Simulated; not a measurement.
## Single-point calculation of BrF$_{5}$

The run: single-point calculation of BrF$_{5}$ (P6/mmm, 6 atoms in the cell). Method and program: DFT PBE, scalar-relativistic, plane waves, PAW, no spin polarisation.

The structure was made by swapping elements on the sites of another compound; it need not be a known phase. It belongs to a series of runs on one base structure; here: SrCu5 type (P6/mmm, No. 191). Figures and captions count atoms from 1; the log counts them from 0 in places.

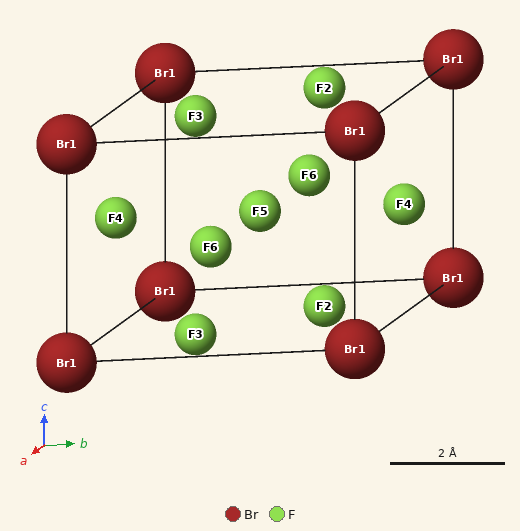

Figure 1. The structure (ball-and-stick view of the cell of the calculation, seen slightly off an axis; atoms are numbered from 1 in the order of the input).

The input
```yaml
crystal:
  lattice:
    - [5.163429832, 0.0, 0.0]
    - [-2.5817149159, 4.4716614051, 0.0]
    - [0.0, 0.0, 3.9827404777]
  atoms:
    - { symbol: Br, position: [0.0, 0.0, 0.0] }
    - { symbol: F, position: [0.3333333333, 0.6666666667, 0.0] }
    - { symbol: F, position: [0.6666666667, 0.3333333333, 0.0] }
    - { symbol: F, position: [0.5, 0.0, 0.5] }
    - { symbol: F, position: [0.5, 0.5, 0.5] }
    - { symbol: F, position: [0.0, 0.5, 0.5] }
basis:
  ecutwfc: 420
kpoints:
  mp_grid: { grid: [6, 6, 4] }
hamiltonian:
  xc: pbe
scf:
  occupations: { method: gaussian, width: 0.1 }
  lower_state_search: "off"
output:
  forces: true
  stress: true
  eigenvalues: true
```

Launch command:
```bash
dft run input.yaml --threads 1 --pin off --max-ram 2560MiB --backend cpu --events-out ev --progress --plain --runs-dir out
```

Output
```
Engine: dft, aarch64-unknown-linux-gnu
Pseudopotentials: kind: paw
Pseudopotential: Br, paw, valence charge 7, recommended cutoff 420 eV (normal), Br.paw
Pseudopotential: F, paw, valence charge 7, recommended cutoff 420 eV (normal), F.paw
Functional definition: PBE
  parameter kappa = 0.804
  parameter beta = 0.06672455060314922
  exchange = pbe_x(kappa = kappa, mu = beta*pi^2/3)
  correlation = pbe_c(beta = beta)
Crystal: 6 atoms, lattice volume = 91.958 Å³
Basis set: ecut = 420 eV, 1783 PW (Γ), exchange–correlation on 72×72×54 points (8 copies of the dense FFT grid, shifted against one another)
Bands: 27, of which v1, the nominal top of the filled ones, is band 21 counted from 1 (20 counted from 0)
Symmetry: 24 space group operations
Space group: P6/mmm (ITA 191), of the structure as read, at distance tolerance 4.5e-5 Å
k-points: 21 of 144
Non-local potential: Br, projectors of the file, l = 0: 2, l = 1: 2, l = 2: 2
Non-local potential: F, projectors of the file, l = 0: 2, l = 1: 2, l = 2: 1
PAW form: soft (Blöchl's): semilocal exchange-correlation on the pseudo side does not see the compensation charge
PAW one-centre angular grid: Br, 110 points (default); XC on 64 Gauss nodes
PAW one-centre angular grid: F, 110 points (default); XC on 64 Gauss nodes
Initial density: superposition of atomic densities (neutral atoms: chi_scale 0, normalization atom), corrected by the library's trained network
Initial wavefunctions: pseudopotential atomic-orbital guess
Functional: x = pbe(κ = 0.804, μ = 0.2195149727645171), c = pbe(β = 0.06672455060314922)
SCF iter   1: F=—  HF=-6806.290968 eV  |F-HF|=—  |Δ(HF+E_count)|=         —  Δρ=1.49e-2  dr2=1.16e-1  ethr=1.77e-3  ⟨swp⟩=7.3  Hψ=2369  notcnv=0
preconditioner: auto → LDOS  [metal: Δε(μ)=0.002 eV  Ē_g=12.627 eV  σ=0.100 eV  W_gap=0.01  n_scr=20 (ndim 8)  ℏωp=25.1 eV  f_vac=0.017  D(μ)=22.06/eV (n_scr^D=440)  β→1.0]
SCF iter   2: F=—  HF=-6806.298473 eV  |F-HF|=—  |Δ(HF+E_count)|=   7.50e-3  Δρ=1.80e-2  dr2=2.21e-1  ethr=2.76e-4  ⟨swp⟩=2.0  Hψ=1158  notcnv=0  defer=1
SCF iter   3: F=—  HF=-6806.279172 eV  |F-HF|=—  |Δ(HF+E_count)|=   1.93e-2  Δρ=6.51e-3  dr2=4.05e-2  ethr=2.76e-4  ⟨swp⟩=1.0  Hψ=566  notcnv=0  defer=1
SCF iter   4: F=—  HF=-6806.277870 eV  |F-HF|=—  |Δ(HF+E_count)|=   1.30e-3  Δρ=2.76e-3  dr2=6.37e-3  ethr=9.65e-5  ⟨swp⟩=1.0  Hψ=566  notcnv=0  defer=1
SCF iter   5: F=—  HF=-6806.277568 eV  |F-HF|=—  |Δ(HF+E_count)|=   3.03e-4  Δρ=8.32e-4  dr2=5.28e-4  ethr=1.52e-5  ⟨swp⟩=1.0  Hψ=566  notcnv=0  defer=1
SCF iter   6: F=—  HF=-6806.277645 eV  |F-HF|=—  |Δ(HF+E_count)|=   7.78e-5  Δρ=2.07e-4  dr2=3.40e-5  ethr=1.26e-6  ⟨swp⟩=1.0  Hψ=566  notcnv=0  defer=1
SCF iter   7: F=—  HF=-6806.277630 eV  |F-HF|=—  |Δ(HF+E_count)|=   1.53e-5  Δρ=1.45e-4  dr2=2.41e-5  ethr=8.10e-8  ⟨swp⟩=2.0  Hψ=836  notcnv=0  defer=1
SCF iter   8: F=—  HF=-6806.277630 eV  |F-HF|=—  |Δ(HF+E_count)|=   2.42e-7  Δρ=1.04e-4  dr2=1.20e-5  ethr=5.73e-8  ⟨swp⟩=1.0  Hψ=566  notcnv=0  defer=1
SCF iter   9: F=—  HF=-6806.277630 eV  |F-HF|=—  |Δ(HF+E_count)|=   5.00e-7  Δρ=2.21e-5  dr2=2.88e-7  ethr=2.85e-8  ⟨swp⟩=1.0  Hψ=566  notcnv=0  defer=1
SCF iter  10: F=-6806.277630 eV  HF=-6806.277630 eV  |F-HF|=1.42e-8  |Δ(HF+E_count)|=   8.27e-8  Δρ=6.98e-6  dr2=3.84e-8  ethr=2.38e-10  ⟨swp⟩=4.3  Hψ=1922  notcnv=0
SCF 1 converged in 10 iterations: F = -6806.277630 eV  dr2 = 3.84e-8
  greatest PAW one-centre occupation: 0.941 electrons in one spin orbital (limit 2), on the F atom at site 2 (counted from 0), in its partial waves of l = 0
```

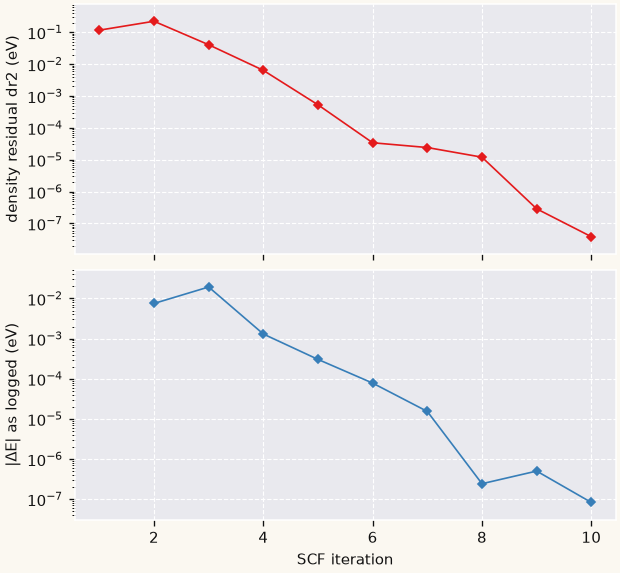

Figure 2. Convergence of the self-consistent field: density residual dr2 and size of the energy change against the SCF iteration. The residual falls almost steadily, with no more than small rises.

```
SCF converged after 10 iterations
Free energy (F): -6806.277630 eV
Harris-Foulkes:  -6806.277630 eV  (|F-HF|=1.42e-8)
Internal energy: -6806.164319 eV  (E = F + TS)
E sigma→0 (E₀):  -6806.220974 eV
Entropy (-TS):   -0.113311 eV (-18.885 meV/atom)
Fermi energy:    -1.218939 eV
--- Per-component energies (eV) ---
  E_band       = -312.236472
  E_kinetic    = 1125.873139
  E_local      = -3252.739603  (includes V_loc(G=0)·N_el)
  E_nonlocal   = 438.723371
  E_hartree    = 1149.225931
  E_xc         = -645.548819
  E_vxc        = -591.172242  (∫ρ·V_xc dr)
  E_paw        = -3240.928214  (= ΣΔE_a)
  E_vpaw       = -331.387308  (= ΣTr[D̂ρ^β])
  E_aug_tail   = 0.009923  (compensation charges beyond the density's cutoff)
  E_ewald      = -2380.780046
  E_smearing   = -0.113311  (= −TS)
  E_closure    = -0.000000  (closes the sum)
  Σ components = -6806.277630   (vs F -6806.277630, Δ=0.00e0)
--- Forces (eV/Å), atoms counted from 1 ---
  atom   1  Br     0.00000000     0.00000000     0.00000000
  atom   2  F      0.00000000    -0.00000000     0.00000000
  atom   3  F      0.00000000     0.00000000    -0.00000000
  atom   4  F     -0.00000000     0.00000000    -0.00000000
  atom   5  F      0.00000000     0.00000000    -0.00000000
  atom   6  F      0.00000000     0.00000000     0.00000000
  max |Σ_I F_I| component: 1.62e-17 eV/Å
--- Stress (GPa, compression-positive) ---
       -7.853905       0.000000       0.000000
        0.000000      -7.853905      -0.000000
        0.000000      -0.000000      -3.003454
  P = ⅓ Tr σ = -6.2371 GPa (-62.371 kbar)
--- Band table (eV; the first three rows and the last of 21) ---
  k-point 0: bands = ["-21.8508", "-21.1267", "-20.7515", "-20.7515", "-20.7010", "-14.6820", "-4.0572", "-3.7762", "-3.7762", "-3.5150", "-2.8062", "-2.8062", "-2.3524", "-2.0531", "-2.0531", "-1.9828", "-1.9828", "-1.4112", "-1.4112", "-1.3404", "-1.2774", "-0.7140", "-0.7001", "-0.7001", "8.7773", "10.7346", "12.4930"]
  k-point 1: bands = ["-21.6954", "-21.1207", "-20.8837", "-20.7467", "-20.7467", "-14.6494", "-4.0557", "-3.6463", "-3.5294", "-3.5294", "-3.2975", "-3.2975", "-2.2309", "-2.2309", "-1.7261", "-1.6982", "-1.5275", "-1.5275", "-1.3503", "-1.3503", "-1.3368", "-1.3294", "-0.8166", "-0.8166", "10.2330", "11.5495", "12.6388"]
  k-point 2: bands = ["-21.3147", "-21.2915", "-21.1147", "-20.7419", "-20.7419", "-14.6161", "-4.3939", "-3.5898", "-3.5898", "-2.9857", "-2.9857", "-2.8016", "-2.8016", "-2.6951", "-2.5106", "-2.0141", "-1.3326", "-1.2999", "-1.2004", "-1.2004", "-1.1605", "-1.1605", "-1.0359", "-1.0359", "11.6825", "12.1168", "12.1168"]
  k-point 20: bands = ["-21.2111", "-21.2111", "-21.0241", "-21.0241", "-20.7460", "-14.6549", "-3.7236", "-3.7236", "-3.5726", "-3.4898", "-3.4898", "-3.3740", "-2.1123", "-1.9861", "-1.9861", "-1.6040", "-1.6040", "-1.4630", "-1.3018", "-1.3018", "-1.2502", "-1.2323", "-1.1813", "-1.1813", "11.0120", "11.0120", "12.5582"]
```

Summary

```json
{"quantity": "outcome", "value": "converged"}
{"quantity": "space group (tolerance 0.01 Å)", "value": "P6/mmm (191)"}
{"quantity": "electrons treated", "value": "42"}
{"quantity": "free energy", "value": "−6806.2776 eV"}
{"quantity": "Fermi energy", "value": "−1.219 eV"}
{"quantity": "gap on the k-point mesh", "value": "none (metallic)"}
{"quantity": "pressure", "value": "−6.24 GPa"}
{"quantity": "largest force (length of the vector)", "value": "under 0.001 eV/Å"}
{"quantity": "hardware", "value": "1 thread of Arm Neoverse V2, 24 GiB of memory available, shared host"}
{"quantity": "wall time", "value": "2.4 s"}
{"quantity": "peak memory", "value": "0.33 GiB"}
```
